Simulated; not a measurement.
# K3Si4: one candidate of a structure search

The task: take a trial cell of K3Si4 to zero force and stress.

Program: an electronic-structure code. Level of theory: DFT PBE, scalar-relativistic, plane waves, PAW. These are calculated values, not measurements.

## 1. Starting point

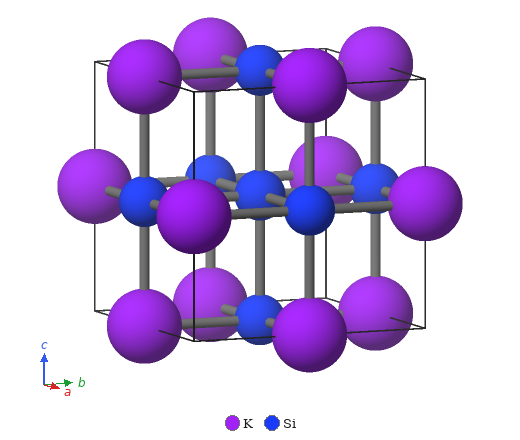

The starting structure, seen slightly off an axis (potassium purple, silicon blue). Atoms on the faces are drawn again on the opposite ones.

Coordinates:

```
K Si
1.0
     5.00656    0.00000    0.00000
     0.00000    5.00656    0.00000
     0.00000    0.00000    5.00656
K Si
3 4
Direct
  0.50000 0.00000 0.00000
  0.00000 0.50000 0.00000
  0.00000 0.00000 0.50000
  0.00000 0.50000 0.50000
  0.50000 0.00000 0.50000
  0.50000 0.50000 0.00000
  0.50000 0.50000 0.50000
```

A structure generator made this guess: random cell by space group and Wyckoff sites (Pm-3m, No. 221). Lengths come from tabulated atomic sizes and are only a guess.

## 2. Probe: one point on a coarse mesh

input.yaml

```yaml
crystal:
  lattice:
    - [5.00655623, 0.0, 0.0]
    - [0.0, 5.00655623, 0.0]
    - [0.0, 0.0, 5.00655623]
  atoms:
    - { symbol: K, position: [0.5, 0.0, 0.0] }
    - { symbol: K, position: [0.0, 0.5, 0.0] }
    - { symbol: K, position: [0.0, 0.0, 0.5] }
    - { symbol: Si, position: [0.0, 0.5, 0.5] }
    - { symbol: Si, position: [0.5, 0.0, 0.5] }
    - { symbol: Si, position: [0.5, 0.5, 0.0] }
    - { symbol: Si, position: [0.5, 0.5, 0.5] }
basis:
  ecutwfc: 420
kpoints:
  mp_grid: { grid: [4, 4, 4] }
hamiltonian:
  xc: pbe
scf:
  occupations: { method: gaussian, width: 0.1 }
  lower_state_search: "off"
output:
  forces: true
  stress: true
  eigenvalues: true
```

Run with:

```console
> dft run input.yaml --threads 1 --pin off --max-ram 2048MiB --backend cpu --events-out ev --progress --plain --runs-dir out
```

The session goes on with these runs: rough relaxation on the coarse mesh; final relaxation.

Q: Predict the outcome of this session. Wanted: conventional cell; volume; energy over the elements; gap on the mesh.

The runs gave:

| quantity | value |
| --- | --- |
| symmetry at the end (tolerance 0.05 Å) | space group Pm-3m (No. 221) |
| conventional cell | a = 6.150 Å, b = 6.150 Å, c = 6.150 Å, α = 90.00°, β = 90.00°, γ = 90.00° |
| volume | 33.23 Å³/atom |
| energy over the elements | +1.02 eV/atom |
| gap on the mesh | none (metal) |

In words: The space group Pm-3m (No. 221) is kept, and the volume per atom grows by 85.4 % from the first guess. The formation energy is positive, so the separate elements lie lower. No finished test with a distortion of lower symmetry is shown, so the end may be a saddle point.

Wall times with 7 atoms in the input, where recorded: PBE single point, 0.73 s; PBE cell relaxation (2 runs), 7.9 to 8.9 s each. They ran on one thread of AMD EPYC 9R45 (Zen 5). Each time covers all that its run computed. The hosts were shared with other jobs. The program was a development build.
